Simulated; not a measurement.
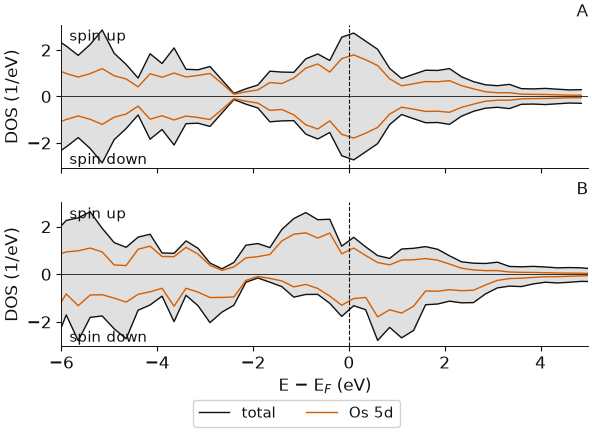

Spin-resolved densities of states of CoHOs₂, space group R-3m, 4 atoms in the cell, a structure borrowed from another compound, in two magnetic states on the same cell (spin down negative; each from its own Fermi level). Computed with an electronic-structure code: DFT with PBE, PAW plane waves, Ueff = 2.34 eV on Co d; Ueff = 1.79 eV on Os d, spin-polarised, 7×7×7 k mesh, 420 eV cutoff, Fermi-Dirac smearing of 0.1 eV.

Q: Which panel is which state: non-magnetic and ferromagnetic?

A: A is non-magnetic (metal); B is ferromagnetic (net moment 2.7 μB, local moments 2.7 μB in all, metal). Unequal spin channels mark a net moment; equal ones mean that moments cancel or are absent.

Q: Which of these states is lowest in energy?

A: The ferromagnetic one; the non-magnetic state lies 45 meV an atom higher. Other orders weren't compared here.

The structure was built from a prototype or by substitution, so it need not be a known phase. The atoms aren't at rest in this cell (largest force 3.5 eV/Å), so the relaxed material can differ. Spin-orbit coupling is left out, which matters for Os.

Of two timed runs behind this (inputs of 4 atoms), the shorter took 2.4 min of wall time and the longer 3.5 min, on one thread (processor not recorded). The program was a development build.
